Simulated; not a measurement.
# States layer by layer in Mg/Cu(110)

The density of states of Mg/Cu(110), projected onto the atoms of each layer (PBE, 6 × 6 k-points in the plane). Symbols along the top name the layers, the dashed line is the Fermi level. The brightest or darkest 1 % of values share one colour.

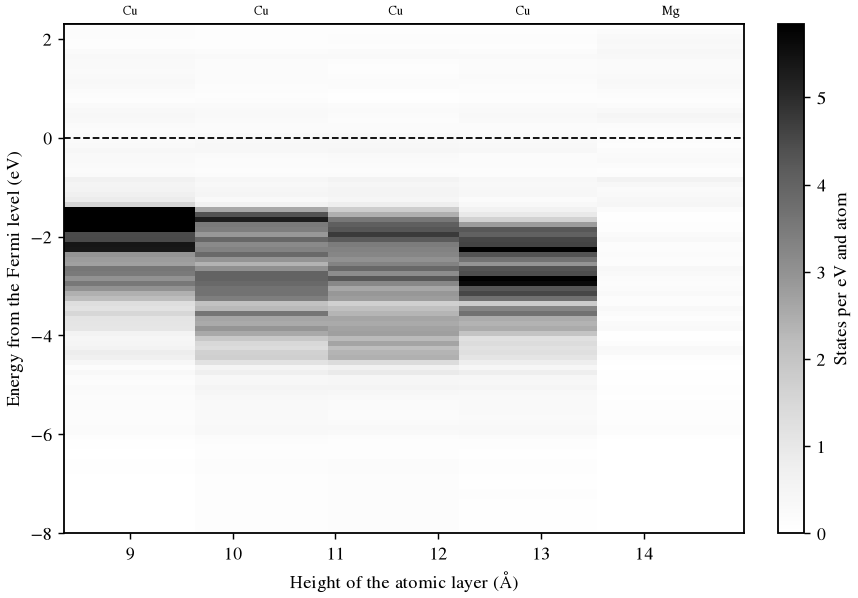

Within 1 eV of the Fermi level the Cu layer at 9.0 Å has the most states, 0.30 per eV and atom, and several layers, among them the Cu one at 12.8 Å, the fewest, 0.25. There is one Mg atom to 18.4 Å² of surface. Mg sits on the upper face alone, in hollows; whether it would rather sit elsewhere isn't told here. The lower face is bare. Only some of the empty bands were computed, so the map stops below the last of them and may lack states near its top.

The run (relaxation of atoms and DOS, PBE, MgCu8, 18 atoms, k-mesh 6×6×1, cutoff 420 eV) took 9.7 min on 4 threads of Arm Neoverse V1, shared host.
